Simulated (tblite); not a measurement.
Molecular dynamics, with input and output: C₅H₅AlO₂

C₅H₅AlO₂, computed with GFN2-xTB Langevin dynamics, gas phase (tblite 0.8.0).

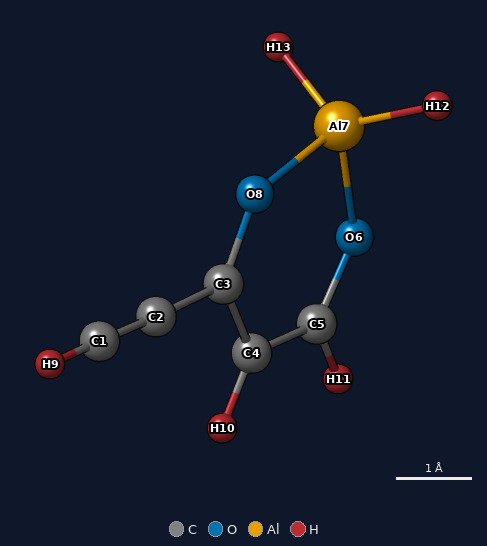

The structure as given in the input (ball-and-stick view, seen at a tilt; atoms are numbered from 1 in the order of the input). Sticks mark near contacts.

### Results in brief

```json
{"quantity": "outcome", "value": "finished"}
{"quantity": "mean temperature over the second half", "value": "704 K"}
{"quantity": "trajectory", "value": "41 frames kept, 1000 fs"}
{"quantity": "hardware", "value": "1 CPU thread, shared host"}
{"quantity": "wall time", "value": "44 s"}
{"quantity": "peak memory", "value": "0.19 GiB"}
```

### Input file
```
{"job": {"kind": "md", "xc": "GFN2-xTB", "basis": "xTB", "temperature": 600, "steps": 2000, "every": 50}, "charge": 0, "multiplicity": 1}
C      3.162994    -0.963246    -0.131248
C      2.020726    -0.591833    -0.089600
C      0.649619    -0.197762    -0.028283
C      0.335999     1.142573    -0.296611
C     -0.982755     1.556947    -0.245367
O     -1.964807     0.804674     0.032705
Al    -2.023125    -0.971306     0.440546
O     -0.223681    -1.075622     0.266167
H      4.167360    -1.270208    -0.172274
H      1.122192     1.835983    -0.539837
H     -1.211214     2.609321    -0.458020
H     -2.382902    -1.139245     1.929730
H     -2.674794    -1.739789    -0.725636
```

The first line tells a small driver script what to run in tblite; the rest is the geometry in Å.

Launch command:
```bash
OMP_NUM_THREADS=1 python <driver script> task.json out
```

### The program's output
```
t/fs     T/K      E/eV
    0.0   500.1   -611.40269
   25.0   378.6   -610.83611
   50.0   514.3   -610.60743
   75.0   596.8   -610.24096
  100.0   789.9   -610.47105
  125.0   901.2   -610.30321
  150.0   662.1   -610.24900
  175.0   745.7   -610.12246
  200.0   584.6   -609.87326
  225.0   509.6   -610.31222
  250.0   598.5   -610.43938
  275.0   829.0   -610.52209
  300.0   743.8   -610.50094
  325.0   911.5   -610.24594
  350.0   684.4   -610.11899
  375.0   655.3   -610.18795
  400.0   685.1   -610.30674
  425.0   653.0   -610.29905
  450.0  1044.0   -610.76820
  475.0  1147.1   -610.78094
  500.0   748.2   -610.41139
  525.0   621.1   -610.58941
  550.0   409.3   -610.40004
  575.0   628.0   -610.58990
  600.0   610.9   -610.36602
  625.0   636.6   -610.49239
  650.0   441.9   -610.32277
  675.0   689.3   -610.78114
  700.0   886.6   -610.41464
  725.0   932.4   -609.94410
  750.0   808.4   -610.36225
  775.0   741.9   -610.13214
  800.0   884.0   -610.19874
  825.0   469.2   -609.79068
  850.0   901.1   -610.51712
  875.0   805.2   -609.83625
  900.0   787.7   -609.76387
  925.0   577.1   -609.56155
  950.0   970.1   -610.07021
  975.0   664.6   -609.97837
 1000.0   562.3   -610.01889
```

### Trajectory as extended XYZ (Å, eV, eV/Å), 8 of the 41 frames kept, from step=0 to step=40
```
13
Properties=species:S:1:pos:R:3:forces:R:3 step=0 time_fs=0.0 energy=-611.40269 temperature=500.1
C     3.1630   -0.9632   -0.1312    0.0018  -0.0020   0.0002
C     2.0207   -0.5918   -0.0896   -0.0002  -0.0018  -0.0008
C     0.6496   -0.1978   -0.0283    0.0028  -0.0033   0.0029
C     0.3360    1.1426   -0.2966    0.0007  -0.0015  -0.0012
C    -0.9828    1.5569   -0.2454    0.0012   0.0002   0.0007
O    -1.9648    0.8047    0.0327    0.0013  -0.0033   0.0001
Al   -2.0231   -0.9713    0.4405   -0.0071   0.0031   0.0003
O    -0.2237   -1.0756    0.2662    0.0035  -0.0035  -0.0001
H     4.1674   -1.2702   -0.1723   -0.0017   0.0015   0.0001
H     1.1222    1.8360   -0.5398   -0.0026   0.0051  -0.0007
H    -1.2112    2.6093   -0.4580   -0.0026   0.0032  -0.0006
H    -2.3829   -1.1392    1.9297    0.0015   0.0008  -0.0014
H    -2.6748   -1.7398   -0.7256    0.0015   0.0013   0.0003
13
Properties=species:S:1:pos:R:3:forces:R:3 step=6 time_fs=150.0 energy=-610.24900 temperature=662.1
C     3.1478   -0.6333    0.2414    5.6062  -1.9396   1.1074
C     1.9911   -0.4977    0.1849   -4.5752   1.0575   0.2315
C     0.5975   -0.1141    0.2429    1.9882   0.7054  -0.6029
C     0.3466    1.2737    0.0944   -0.4492  -0.4133  -0.1829
C    -0.9136    1.4927   -0.4433   -0.3172  -0.2533   0.9673
O    -1.8862    0.6391   -0.3076    0.8575   1.7830  -0.6502
Al   -2.0629   -1.1443    0.1733    0.2259   1.1309  -0.4316
O    -0.2221   -1.0540    0.2090   -0.7436  -0.5795  -0.1480
H     4.0881   -1.1247    0.5267   -0.9407   0.9862  -0.7817
H     1.0803    2.0997    0.0885   -0.3070  -1.1314   0.0215
H    -0.9008    2.4795   -0.9694   -1.2615  -0.7751  -0.0325
H    -1.9879   -1.5846    1.6694   -0.5952  -0.1348  -0.2085
H    -3.0812   -1.3574   -1.0621    0.5117  -0.4361   0.7105
13
Properties=species:S:1:pos:R:3:forces:R:3 step=11 time_fs=275.0 energy=-610.52209 temperature=829.0
C     3.3021   -0.3737    0.3454   -1.5507  -0.2250  -0.4461
C     2.1060   -0.2947    0.2073   -2.4928   0.6061   0.3329
C     0.5837   -0.0663    0.2047    2.5459   0.4063  -0.1258
C     0.0892    1.2506    0.2993    0.1539  -1.0051   0.6543
C    -1.2550    1.4743    0.0453   -0.9791  -0.5479  -1.1419
O    -2.1047    0.5255   -0.2106    1.1830   1.9768   0.3773
Al   -1.8134   -1.2656   -0.0780   -2.0878  -0.6888  -2.2839
O    -0.1551   -1.0678   -0.0397    2.1043   0.1709   0.4752
H     4.2291   -0.7813    0.1704    1.1582  -0.0094   0.1579
H     0.7032    2.0254    0.6997    0.3416   0.3389  -0.3269
H    -1.5323    2.5576   -0.1534   -0.2071  -1.1042   0.4403
H    -2.6733   -1.5883    1.0847   -0.2353  -0.3690   0.7683
H    -1.9879   -1.9750   -1.6340    0.0659   0.4503   1.1184
13
Properties=species:S:1:pos:R:3:forces:R:3 step=17 time_fs=425.0 energy=-610.29905 temperature=653.0
C     3.2263   -0.5474    0.6171    3.0959  -0.9709   0.1533
C     2.1081   -0.3374    0.3131   -4.1251   0.7458  -0.3409
C     0.6561   -0.0930    0.2481    1.3232  -2.1639  -1.6663
C     0.1302    0.9868    0.8681   -1.3214   1.2888   2.4907
C    -1.2988    1.1593    0.8424    1.4110   2.5561  -0.2103
O    -2.1366    0.4019    0.3049    0.0983  -0.0916   0.2498
Al   -1.8740   -0.9333   -0.9062    0.7186   0.9680  -1.3550
O    -0.0256   -0.9235   -0.5024   -0.2302   0.7597   0.5608
H     4.2292   -0.8954    0.5959   -0.2336   0.3289   0.2637
H     0.7750    1.5626    1.6217   -1.1205  -0.5849  -1.5275
H    -1.6161    2.2767    1.1281    0.1074  -2.0850  -0.1132
H    -2.4824   -2.3370   -0.8703    0.0296   0.1072   0.2548
H    -2.2005    0.1561   -2.4231    0.2466  -0.8582   1.2401
13
Properties=species:S:1:pos:R:3:forces:R:3 step=23 time_fs=575.0 energy=-610.58990 temperature=628.0
C     3.0347   -1.3318    0.3231    0.0698  -0.2782   0.4190
C     1.9322   -0.8662    0.4720    0.9085  -0.3987  -0.4510
C     0.6550   -0.3313    0.3569   -3.6599  -0.7689  -1.7886
C     0.2666    0.7936    1.0851    0.8821  -0.1136  -0.2835
C    -0.9873    1.3723    0.9103    0.3868  -0.0408  -0.7404
O    -1.7663    1.0688   -0.0333   -0.5947  -0.4842   0.2787
Al   -2.0018   -0.6032   -0.8960    1.2216   0.4049   0.0739
O    -0.2507   -0.9508   -0.4503    1.6683   0.9343   1.7334
H     3.9723   -1.8152    0.4123   -0.1701   0.2313  -0.1507
H     1.0984    1.2565    1.6012   -0.5419   0.1384   0.5000
H    -1.2796    2.2057    1.5422   -0.0420   0.2464   0.2440
H    -3.1102   -1.4320    0.1075    0.6389   0.5419  -1.0186
H    -1.6583   -0.3030   -2.5519   -0.7674  -0.4130   1.1838
13
Properties=species:S:1:pos:R:3:forces:R:3 step=29 time_fs=725.0 energy=-609.94410 temperature=932.4
C     2.7727   -1.7437    0.8129   -3.2249   2.6434   0.0524
C     1.8401   -0.9389    0.8571    1.0729  -2.7128  -0.7827
C     0.5444   -0.4644    0.5316   -0.9089  -0.6157  -1.0954
C     0.1346    0.6988    1.0860   -1.1284   4.3076   2.9484
C    -0.8950    1.5297    0.5584    0.1188  -1.3047   1.8520
O    -1.6143    1.2769   -0.4235   -0.3929  -0.4056  -1.3687
Al   -1.8253   -0.4533   -1.0327    0.1951  -0.5721  -1.4909
O    -0.2766   -1.0014   -0.3511    1.2777   0.0010   0.9167
H     3.7241   -2.0701    0.7935    1.9228  -0.8677   0.1863
H     0.4209    1.1771    2.1176    0.5026  -1.3297  -2.0474
H    -1.2769    2.3294    1.2103    0.5037   0.3313  -0.1776
H    -3.2441   -0.9540   -0.3588    0.8244   0.2483  -0.4116
H    -1.2177   -0.6984   -2.7738   -0.7628   0.2767   1.4186
13
Properties=species:S:1:pos:R:3:forces:R:3 step=34 time_fs=850.0 energy=-610.51712 temperature=901.1
C     2.6246   -1.6766    1.1754    2.0618  -0.3134  -0.0423
C     1.4697   -1.3822    1.0390   -1.6379   1.4208  -0.2388
C     0.2695   -0.5749    0.6964    0.5785  -2.6067  -1.0662
C     0.3029    0.7756    0.9453    2.3776  -0.6777   1.6153
C    -0.5800    1.5982    0.3875   -3.5611   0.1039  -1.6283
O    -1.4428    1.3279   -0.5536    1.2221   0.1983   1.1325
Al   -1.5927   -0.3074   -1.3271   -0.4216   0.0729  -0.4770
O    -0.7153   -1.0992    0.0397    1.1778   0.1228   0.4788
H     3.7114   -1.9020    1.2101   -1.8825   0.0661   0.0810
H     0.9866    1.2017    1.6868   -0.1314  -0.3844  -0.3276
H    -0.7919    2.4211    1.0039   -0.2093   2.0517   0.1193
H    -3.0828   -0.8508   -1.4210    0.5558   0.2223   0.1497
H    -0.6483   -0.1125   -2.5793   -0.1298  -0.2766   0.2036
13
Properties=species:S:1:pos:R:3:forces:R:3 step=40 time_fs=1000.0 energy=-610.01889 temperature=562.3
C     2.6774   -1.5958    1.3002    2.4910  -0.3223   1.4245
C     1.6950   -1.1180    0.8574   -2.3688   0.7136  -0.5367
C     0.4732   -0.5928    0.4078    0.3604   0.9395  -0.4581
C     0.2176    0.6784    0.9984    1.5731   0.3722   1.0542
C    -0.7935    1.5009    0.5791   -1.4826  -0.9382   1.8765
O    -1.8195    1.0342   -0.0428    0.8705   0.7068  -0.3197
Al   -1.7624   -0.2082   -1.2772   -1.0280  -0.7043   0.2720
O    -0.1017   -1.1327   -0.5774   -1.7670   0.6307  -0.1980
H     3.5253   -1.4315    1.8790    0.8263  -0.8233   0.0902
H     0.9009    1.0869    1.8411   -0.9508  -0.9444  -1.6859
H    -0.9278    2.3946    1.2170   -0.0341   0.2311  -0.8717
H    -3.3827   -0.8546   -1.0607    1.4864   0.2365  -0.2452
H    -1.2450    0.5736   -2.4802    0.0235  -0.0980  -0.4019
```

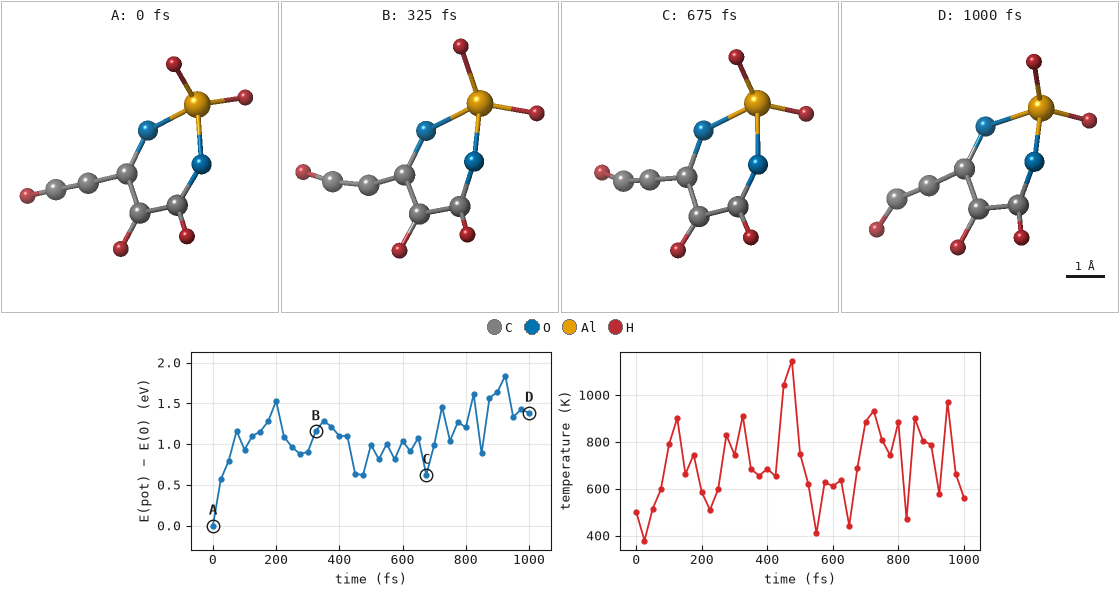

Frames of the molecular dynamics (ball-and-stick, seen at a tilt) above the curves, on which the letters mark them. The trajectory kept here has 41 frames over 1000 fs. The temperature starts at 500 K, ranges from 379 to 1147 K and averages 704 K over the second half. The potential energy ends 1.384 eV above its first value. After an unweighted best fit of the last frame on the first, the root-mean-square displacement is 0.37 Å, and H9 has moved furthest (0.81 Å).
